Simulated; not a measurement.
# B on Ti(0001): the work function

The potential energy of an electron, averaged over planes parallel to the surface, for a clean slab of Ti(0001) and one with B on its upper face (PBE). Zero is each slab's Fermi level.

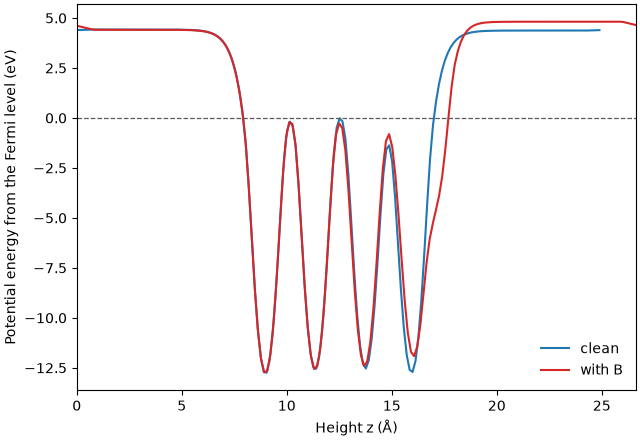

There is one B atom to 15.1 Å² of surface. B raises the work function of the covered face from 4.37 to 4.81 eV; the bare lower face of the same slab stays at 4.41 eV. A rise means that the layer carries a dipole with its negative end outwards, of 0.04 e Å for each adsorbate. The slopes at the cell's edges are the counter-step of the dipole correction.

Unless a measurement is named, the values are calculated.

Run times and hardware (PBE, cutoff 420 eV), all on 4 threads of Arm Neoverse V1, shared host:

| run | formula | atoms | k-mesh | wall time |
| --- | --- | --- | --- | --- |
| relaxation of atoms | Ti | 4 | 12×12×1 | 9.7 s |
| relaxation of atoms and DOS | Ti8B | 18 | 6×6×1 | 5 min |
